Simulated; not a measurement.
# Run report: LiH₂C₂F, geometry relaxation (part 2 of 2)

Continued. System: LiH₂C₂F (disordered cell, 24 atoms in the cell). Method: DFT r2SCAN-D3(BJ), scalar-relativistic, plane waves, PAW; cutoff 500 eV, 1×1×1 k-mesh, Fermi–Dirac smearing of 0.05 eV. The run did not end well. It belongs to a series of runs on one base structure; here: start relaxed.

Geometry of the input (Å; fractional positions):
```
7.9328  0.0000  0.0000
0.0000  7.9328  0.0000
0.0000  0.0000  7.9328
Li 0.4220  0.2295  0.3512
F  0.4026  0.1684  0.5379
Li 0.9723  0.4331  0.0625
F  0.9443  0.5392  0.2268
Li 0.6226  0.8028  0.0741
F  0.5872  0.6967  0.2369
Li 0.8855  0.9032  0.5269
F  1.0750  0.9469  0.4929
C  0.3638  0.7380  0.5709
C  0.2708  0.6436  0.4939
H  0.1893  0.5608  0.4264
H  0.4454  0.8208  0.6384
C  0.2683  -0.0095  0.8790
C  0.2658  0.1394  0.9155
H  0.2635  0.2699  0.9475
H  0.2706  -0.1400  0.8470
C  0.6798  0.5361  0.7718
C  0.5276  0.5355  0.7902
H  0.3942  0.5350  0.8063
H  0.8132  0.5367  0.7557
C  0.8165  0.1302  0.8528
C  0.6678  0.1671  0.8493
H  0.5374  0.1995  0.8462
H  0.9469  0.0978  0.8559
```

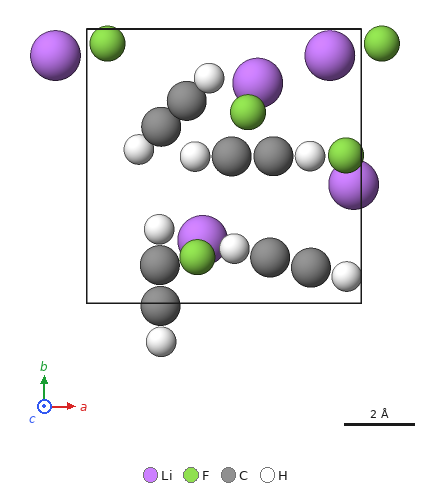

*The geometry at step 1 of the log (spheres-only view of the cell of the calculation, along the c axis).*

Output, continued
```
relax step  11: F+E_penalty+E_count = -6198.37289873 eV  Δ(F+E_penalty+E_count) = -2.800e-1 eV  max|allowed force component| = 6.424e-1 eV/Å  Δτ_max = 0.1950 Å  (6 SCF iters, dr2 threshold 1.00e-4 eV, accepted)
automatic band count: iteration 1 solves 47 bands in place of 64: the levels show a gap, and the empty bands left out lie too high to hold charge; the band table lists the bands solved (type scf.n_extra_bands for more)
preconditioner: auto → Resta (q_TF=auto, 2.011 Å⁻¹)  ε∞=2.9  [insulator: Δε(μ)=4.513 eV  Ē_g=9.747 eV  σ=0.050 eV  W_gap=1.00  n_scr=80 (ndim 8)  ℏωp=13.3 eV  f_vac=0.397  D(μ)=0.00/eV (n_scr^D=0)  ε∞_Penn≈2.9  vacuum switching on, ρ_ref=6.9e-3 e/Å³]
relax step  12: F+E_penalty+E_count = -6198.81893246 eV  Δ(F+E_penalty+E_count) = -4.460e-1 eV  max|allowed force component| = 8.174e-1 eV/Å  Δτ_max = 0.2000 Å  (7 SCF iters, dr2 threshold 1.00e-4 eV, accepted)
automatic band count: iteration 1 solves 47 bands in place of 64: the levels show a gap, and the empty bands left out lie too high to hold charge; the band table lists the bands solved (type scf.n_extra_bands for more)
preconditioner: auto → Resta (q_TF=auto, 2.011 Å⁻¹)  ε∞=2.8  [insulator: Δε(μ)=4.592 eV  Ē_g=9.841 eV  σ=0.050 eV  W_gap=1.00  n_scr=80 (ndim 8)  ℏωp=13.3 eV  f_vac=0.400  D(μ)=0.00/eV (n_scr^D=0)  ε∞_Penn≈2.8  vacuum switching on, ρ_ref=7.0e-3 e/Å³]
relax step  13: F+E_penalty+E_count = -6199.16050579 eV  Δ(F+E_penalty+E_count) = -3.416e-1 eV  max|allowed force component| = 6.062e-1 eV/Å  Δτ_max = 0.1980 Å  (6 SCF iters, dr2 threshold 1.00e-4 eV, accepted)
automatic band count: iteration 1 solves 47 bands in place of 64: the levels show a gap, and the empty bands left out lie too high to hold charge; the band table lists the bands solved (type scf.n_extra_bands for more)
preconditioner: auto → Resta (q_TF=auto, 2.011 Å⁻¹)  ε∞=2.8  [insulator: Δε(μ)=4.451 eV  Ē_g=9.893 eV  σ=0.050 eV  W_gap=1.00  n_scr=80 (ndim 8)  ℏωp=13.3 eV  f_vac=0.404  D(μ)=0.00/eV (n_scr^D=0)  ε∞_Penn≈2.8  vacuum switching on, ρ_ref=7.1e-3 e/Å³]
  greatest PAW one-centre occupation: 0.999 electrons in one spin orbital (limit 2), on the Li atom at site 0 (counted from 0), in its partial waves of l = 0
[...]
relax step  14: F+E_penalty+E_count = -6199.37337329 eV  Δ(F+E_penalty+E_count) = -2.129e-1 eV  max|allowed force component| = 6.965e-1 eV/Å  Δτ_max = 0.1998 Å  (6 SCF iters, dr2 threshold 1.00e-4 eV, accepted)
iter 1 solved again at ethr=9.45e-4 eV; its pass at ethr=3.10e-3 eV (dr2=7.56e-1 eV) is discarded
SCF iter   1: F=-6199.274019 eV  HF=-6199.513107 eV  |F-HF|=2.39e-1  |Δ(HF+E_count)|=         —  Δρ=1.63e-2  dr2=7.67e-1  dr2_τ=4.29e0  ethr=9.45e-4  ⟨swp⟩=1.0  Hψ=217  notcnv=0  defer=1
automatic band count: iteration 1 solves 47 bands in place of 64: the levels show a gap, and the empty bands left out lie too high to hold charge; the band table lists the bands solved (type scf.n_extra_bands for more)
preconditioner: auto → Resta (q_TF=auto, 2.011 Å⁻¹)  ε∞=2.8  [insulator: Δε(μ)=4.657 eV  Ē_g=9.857 eV  σ=0.050 eV  W_gap=1.00  n_scr=80 (ndim 8)  ℏωp=13.3 eV  f_vac=0.409  D(μ)=0.00/eV (n_scr^D=0)  ε∞_Penn≈2.8  vacuum switching on, ρ_ref=7.0e-3 e/Å³]
SCF iter   2: F=-6199.514981 eV  HF=-6199.516215 eV  |F-HF|=1.23e-3  |Δ(HF+E_count)|=   3.11e-3  Δρ=7.80e-3  dr2=1.43e-1  dr2_τ=1.55e-2  ethr=9.45e-4  ⟨swp⟩=3.0  Hψ=93  notcnv=0  defer=1
SCF iter   3: F=-6199.521097 eV  HF=-6199.546985 eV  |F-HF|=2.59e-2  |Δ(HF+E_count)|=   3.08e-2  Δρ=3.08e-3  dr2=4.55e-2  dr2_τ=7.64e-3  ethr=1.79e-4  ⟨swp⟩=3.0  Hψ=101  notcnv=0  defer=1
```

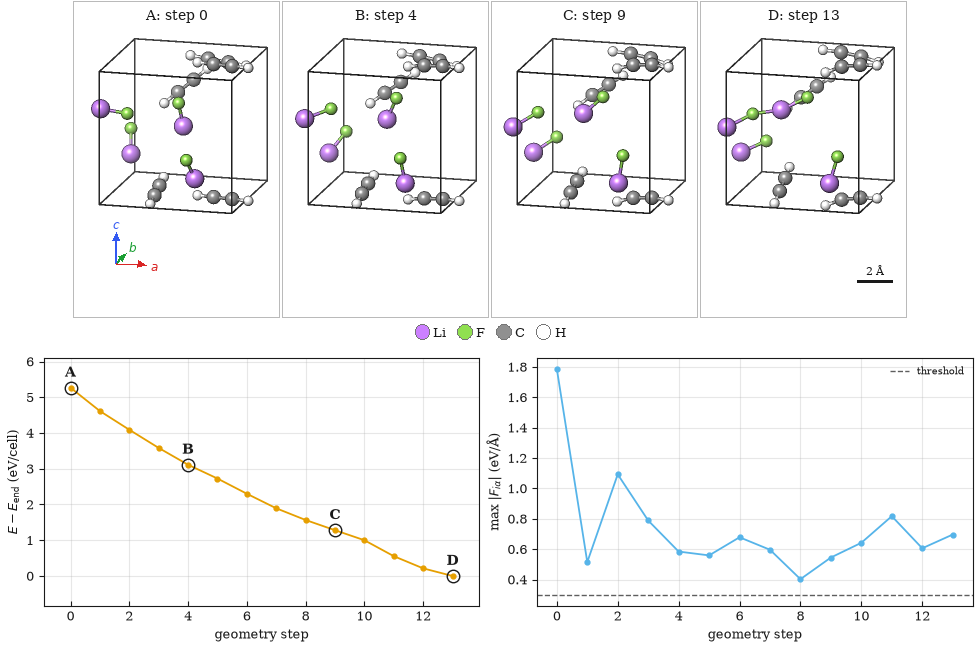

*Frames of the relaxation (ball-and-stick view of the cell of the calculation (origin shifted), seen slightly off an axis) above the curves, on which the letters mark them (the first geometry is step 0 here and step 1 in the log).*

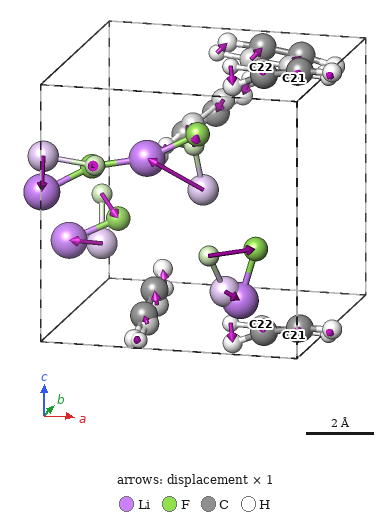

*Start (faint) and end (solid) with the displacements as pink arrows, at true length (ball-and-stick view of the cell of the calculation (origin shifted), seen slightly off an axis).*

The run was cut off at its time limit before the relaxation converged, so the last structure is only a point on the way. After 13 geometry steps the energy has fallen by 5.267 eV per cell of the calculation. Largest force component: 1.8 eV/Å at the start, 0.7 eV/Å at the end. The atom that moves furthest is Li1 (2.07 Å). By element the largest moves are Li 2.07 Å, F 1.60 Å, H 0.69 Å, C 0.53 Å. The cell stays as it was. Among the contacts that change: Li1–F8 3.724 → 1.669 Å, F6–Li7 3.684 → 1.742 Å, Li3–C21 3.173 → 2.585 Å, Li1–F2 1.567 → 1.741 Å. New near contacts form: F6–Li7 (3.68 → 1.74 Å), Li1–F8 (3.72 → 1.67 Å). Among the angles that change: C21–C22–H23 180.0° → 167.6°, C22–C21–H24 180.0° → 172.7°, C9–C10–H11 180.0° → 173.9°. (Atoms are counted from 1 in the order of the input.)

```
Step cancelled. What follows is not a result of the run: it is the report of the last solve that finished, which converged after 6 SCF iterations.
Free energy (F): -6199.373373 eV
Harris-Foulkes:  -6199.373403 eV  (|F-HF|=3.01e-5)
Internal energy: -6199.373373 eV  (E = F + TS)
E sigma→0 (E₀):  -6199.373373 eV
Fermi energy:    -1.190164 eV
--- Per-component energies (eV) ---
  E_band       = -1081.823623
  E_kinetic    = 1725.250755
  E_local      = -7023.377863  (includes V_loc(G=0)·N_el)
  E_nonlocal   = 394.901837
  E_hartree    = 2640.763036
  E_xc         = -796.057426
  E_vxc        = -1138.733785  (∫ρ·V_xc dr)
  E_paw        = -1710.729374  (= ΣΔE_a)
  E_vpaw       = -400.683174  (= ΣTr[D̂ρ^β])
  E_aug_tail   = 0.000224  (compensation charges beyond the density's cutoff)
  E_vtau       = 79.390119  (kinetic-family band-sum trace: ∫τ·v_τ [+ j·A + Jᵃ·Aᵃ] dr)
  E_ewald      = -1429.279364
  E_disp       = -0.521442  (pairwise vdW)
  E_core_change = -0.323756  (= ΣΔE_core)
  E_smearing   = -0.000000  (= −TS)
  E_closure    = 0.000000  (closes the sum)
  Σ components = -6199.373373   (vs F -6199.373373, Δ=0.00e0)
--- Forces (eV/Å), atoms counted from 1 ---
  atom   1  Li     0.60596230     0.12134146     0.25208415
  atom   2  F     -0.06900928    -0.14371085     0.06080746
  atom   3  Li    -0.02603394    -0.03312730     0.01180033
  atom   4  F      0.05006385    -0.11336199    -0.12268099
  atom   5  Li     0.00580714     0.08585576     0.00262538
  atom   6  F      0.15409135     0.13542082    -0.11757223
  atom   7  Li     0.13225465     0.09110597     0.01075369
  atom   8  F     -0.69654723    -0.19532545    -0.17450284
  atom   9  C     -0.01312820    -0.05421446    -0.02813923
  atom  10  C     -0.06654998     0.04193196    -0.12238338
  atom  11  H      0.06170666    -0.03778885    -0.01479263
  atom  12  H     -0.03150537     0.06021692    -0.02965875
  atom  13  C     -0.02169419     0.03003175     0.04563684
  atom  14  C      0.00047680    -0.01031476     0.03326604
  atom  15  H     -0.09710936    -0.04964498     0.14771002
  atom  16  H      0.03858707     0.02678466     0.01218276
  atom  17  C      0.01086860     0.03780949     0.00446375
  atom  18  C      0.01865164     0.04400360     0.01073334
  atom  19  H      0.01360647     0.00851075     0.05974943
  atom  20  H      0.02142745     0.04784144     0.08598473
  atom  21  C     -0.04511794    -0.01317294    -0.02909193
  atom  22  C      0.04552369    -0.20467969    -0.09137467
  atom  23  H     -0.03141481     0.07020337    -0.13207720
  atom  24  H     -0.06182884     0.05724565     0.12764982
  max |Σ_I F_I| component: 3.17e-3 eV/Å
End of that report.
Error: SIGTERM received: cancelled by the caller after 3 completed SCF iterations
```

Trajectory as extended XYZ (Å, eV, eV/Å), 4 of the 14 frames kept, from step=1 to step=14
```
24
Lattice="7.9328 0.0000 0.0000 0.0000 7.9328 0.0000 0.0000 0.0000 7.9328" Properties=species:S:1:pos:R:3:forces:R:3 step=1 energy=-6194.10608
Li    3.3476    1.8204    2.7856   -0.0680   0.2137  -0.1935
F     3.1938    1.3358    4.2674    0.4384  -0.0291   0.7341
Li    7.7127    3.4360    0.4959   -0.3730  -0.3335  -0.1917
F     7.4911    4.2772    1.7988    0.3630   0.1233   0.1972
Li    4.9386    6.3687    0.5882    0.2071   0.0517  -0.4354
F     4.6581    5.5267    1.8791   -0.2146  -0.0806   0.3027
Li    7.0242    7.1648    4.1797   -0.5790  -0.2583  -0.2909
F     8.5281    7.5112    3.9102    0.0040   0.4179   0.0850
C     2.8862    5.8545    4.5290   -1.0563  -1.0512  -0.9273
C     2.1482    5.1052    3.9182    1.1517   0.9298   1.0367
H     1.5014    4.4485    3.3829   -0.2125   0.1445  -0.1096
H     3.5330    6.5111    5.0644   -0.1847   0.0944  -0.4420
C     2.1285   -0.0751    6.9731   -0.1874   1.7871   0.6657
C     2.1082    1.1058    7.2627   -0.1481  -1.5991  -0.1235
H     2.0903    2.1409    7.5166    0.1145  -0.1271  -0.1703
H     2.1464   -1.1102    6.7192   -0.1009   0.0908  -0.1669
C     5.3929    4.2529    6.1224   -1.4563   0.2514   0.4449
C     4.1856    4.2480    6.2684    1.6939   0.0453   0.1557
H     3.1274    4.2437    6.3964    0.2278  -0.0741  -0.1501
H     6.4511    4.2572    5.9944   -0.1453  -0.0445  -0.2461
C     6.4774    1.0327    6.7650   -1.2275   0.1681   0.1329
C     5.2974    1.3257    6.7370    1.4695  -0.5261   0.1631
H     4.2631    1.5825    6.7125    0.0380  -0.1132  -0.3464
H     7.5116    0.7758    6.7896    0.2476  -0.0809  -0.1236
24
Lattice="7.9328 0.0000 0.0000 0.0000 7.9328 0.0000 0.0000 0.0000 7.9328" Properties=species:S:1:pos:R:3:forces:R:3 step=5 energy=-6196.26126
Li    3.0329    1.8248    3.1721   -0.1320  -0.2358   0.5846
F     3.7213    1.3365    4.5994   -0.0125   0.1022  -0.2758
Li    7.1458    3.1296    0.5842   -0.1012   0.1214   0.3833
F     7.8955    4.1667    1.6647    0.0262  -0.4349  -0.4378
Li    5.0628    6.2310    0.3620    0.0164  -0.0614   0.0338
F     4.8774    5.8213    1.9390    0.4402   0.3698   0.0179
Li    6.7950    6.9274    3.6296    0.1071   0.0249  -0.3433
F     8.1280    7.8358    4.0839   -0.4668  -0.0974  -0.0345
C     2.7710    5.8887    4.3740   -0.0060   0.0382  -0.0299
C     2.0171    5.1071    3.8642   -0.0611  -0.1386   0.0564
H     1.3200    4.4752    3.3541   -0.1554   0.0573  -0.1708
H     3.4235    6.6227    4.7870   -0.0452   0.1170  -0.1610
C     2.0226   -0.0158    7.0507    0.0255  -0.0560   0.0386
C     2.0806    1.1353    7.3792    0.0504  -0.0207   0.0932
H     2.1474    2.1688    7.6128   -0.0240   0.0528   0.0544
H     1.9783   -1.0245    6.7056   -0.1166   0.1060  -0.0233
C     5.4984    4.3743    6.1958    0.1353   0.1069   0.1233
C     4.3160    4.3383    6.3959    0.0224   0.0798   0.1084
H     3.2592    4.2842    6.4993   -0.0073   0.0081   0.0086
H     6.5320    4.3631    5.9417    0.0507   0.0345  -0.0683
C     6.6132    0.9092    6.8113    0.1391   0.0068   0.1493
C     5.4402    1.1661    6.7078   -0.0472  -0.0034   0.2931
H     4.4067    1.3949    6.5208    0.1317  -0.1127  -0.2752
H     7.6580    0.6792    6.8212    0.0294  -0.0639  -0.1251
24
Lattice="7.9328 0.0000 0.0000 0.0000 7.9328 0.0000 0.0000 0.0000 7.9328" Properties=species:S:1:pos:R:3:forces:R:3 step=10 energy=-6198.09287
Li    2.4001    1.3872    3.5855   -0.5454  -0.4578   0.3176
F     3.6164    1.1978    4.6998   -0.0570   0.0112  -0.0549
Li    6.9525    2.8543    0.6800   -0.0036  -0.0656   0.1059
F     8.0859    3.7956    1.4336    0.0272  -0.2334  -0.1847
Li    5.2701    6.4045    0.3466    0.0639   0.0701   0.1292
F     5.5466    6.3717    2.0123    0.0376   0.1150  -0.3766
Li    6.7465    6.9824    3.1196    0.2359   0.1980   0.1256
F     7.9811    7.9279    3.8448    0.1960   0.2040  -0.1865
C     2.7011    5.9014    4.2205    0.0062   0.0319  -0.0538
C     1.9403    5.1079    3.7345   -0.0868   0.0273  -0.0821
H     1.2332    4.4948    3.2054    0.0170  -0.0234  -0.0679
H     3.3535    6.6633    4.5924   -0.0213   0.0052  -0.0403
C     2.0040    0.0042    7.1165   -0.0020  -0.0506   0.0119
C     2.0825    1.1262    7.5318    0.0221   0.0223   0.0358
H     2.1373    2.1452    7.8364   -0.0521  -0.0186   0.1455
H     1.9113   -0.9667    6.6845   -0.0151   0.0566   0.0065
C     5.5837    4.5317    6.3030    0.0629   0.0363   0.0194
C     4.4031    4.4757    6.5163   -0.0107   0.0568   0.0440
H     3.3446    4.3913    6.6117    0.0401   0.0207   0.0569
H     6.6096    4.5322    6.0097    0.0113   0.0790   0.0621
C     6.6402    0.8489    6.9007    0.0406  -0.0444   0.0057
C     5.4635    1.0751    6.7611   -0.0098  -0.0221   0.0767
H     4.4486    1.2573    6.4322   -0.0077  -0.0219  -0.1713
H     7.6871    0.6301    6.8776    0.0507   0.0031   0.0753
24
Lattice="7.9328 0.0000 0.0000 0.0000 7.9328 0.0000 0.0000 0.0000 7.9328" Properties=species:S:1:pos:R:3:forces:R:3 step=14 energy=-6199.37337
Li    1.8605    0.8933    3.8897    0.6060   0.1213   0.2521
F     3.3957    1.0003    4.7045   -0.0690  -0.1437   0.0608
Li    6.9015    2.6798    0.7256   -0.0260  -0.0331   0.0118
F     8.1855    3.5486    1.2673    0.0501  -0.1134  -0.1227
Li    5.3436    6.5977    0.2803    0.0058   0.0859   0.0026
F     5.8092    6.6424    1.8922    0.1541   0.1354  -0.1176
Li    6.9585    7.2419    3.0553    0.1323   0.0911   0.0108
F     8.2508    8.2216    3.6912   -0.6965  -0.1953  -0.1745
C     2.6386    5.9368    4.0964   -0.0131  -0.0542  -0.0281
C     1.9119    5.1202    3.5938   -0.0665   0.0419  -0.1224
H     1.2640    4.4544    3.0503    0.0617  -0.0378  -0.0148
H     3.2653    6.7153    4.4867   -0.0315   0.0602  -0.0297
C     2.0051    0.0027    7.2038   -0.0217   0.0300   0.0456
C     2.0380    1.0894    7.7134    0.0005  -0.0103   0.0333
H     2.0308    2.0750    8.1278   -0.0971  -0.0496   0.1477
H     1.9445   -0.9332    6.6980    0.0386   0.0268   0.0122
C     5.6371    4.6445    6.3820    0.0109   0.0378   0.0045
C     4.4556    4.5671    6.5846    0.0187   0.0440   0.0107
H     3.4000    4.4554    6.6844    0.0136   0.0085   0.0597
H     6.6693    4.6670    6.1135    0.0214   0.0478   0.0860
C     6.6133    0.7929    6.9146   -0.0451  -0.0132  -0.0291
C     5.4477    1.0063    6.6710    0.0455  -0.2047  -0.0914
H     4.4483    1.1197    6.2339   -0.0314   0.0702  -0.1321
H     7.6680    0.6010    6.9964   -0.0618   0.0572   0.1277
```

Timing: the r2SCAN-D3(BJ) relaxation behind this (24 atoms in its input) was stopped at its time limit after 9.6 min of wall time on one thread of Arm Neoverse V1. Command: `dft run input.yaml --threads 1 --pin off --max-ram 3072MiB --backend cpu --events-out ev --progress --plain --runs-dir out`. The host was shared with other jobs. The program was a development build.
